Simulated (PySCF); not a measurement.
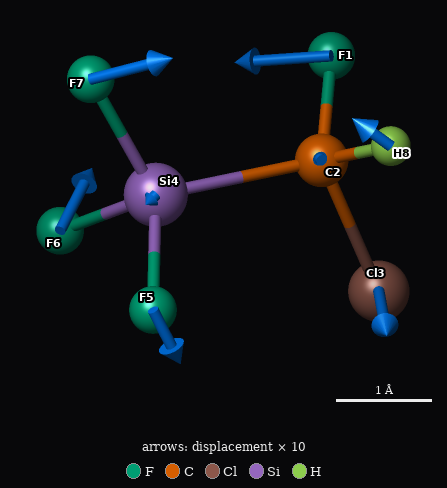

This is a relaxation of CHClF$_{4}$Si. The starting structure is drawn; blue arrows show the displacements, 10 times their true length. The two geometries are superimposed by the best rigid fit.

Style: ball-and-stick. Shown from a free direction.

The start comes from GFN2-xTB. Its atoms were then displaced at random by about 0.01 Å.

Method: PBE0-D3(BJ)/def2-SVP geometry optimisation, gas phase (PySCF). 

Question: What did the optimiser do to the structure, and how much energy did it gain?

Answer: F1 moves most after the best rigid fit: 0.11 Å. By element the largest moves are F 0.11 Å, Cl 0.10 Å, H 0.05 Å, Si 0.02 Å, C 0.01 Å. Near-neighbour distances that change, for instance: C2–Si4 1.867 → 1.881 Å, Si4–F5 1.586 → 1.596 Å, Si4–F6 1.585 → 1.594 Å, F1–C2 1.348 → 1.356 Å. Bond angles that change, for instance: F1–C2–H8 105.2° → 109.0°, C2–Si4–F7 113.4° → 109.8°, F1–C2–Cl3 107.0° → 110.6°. The energy falls by 10.00 kJ/mol in 10 geometry steps. Cost: 76 s on 1 thread of Arm Neoverse N1, on a shared host.
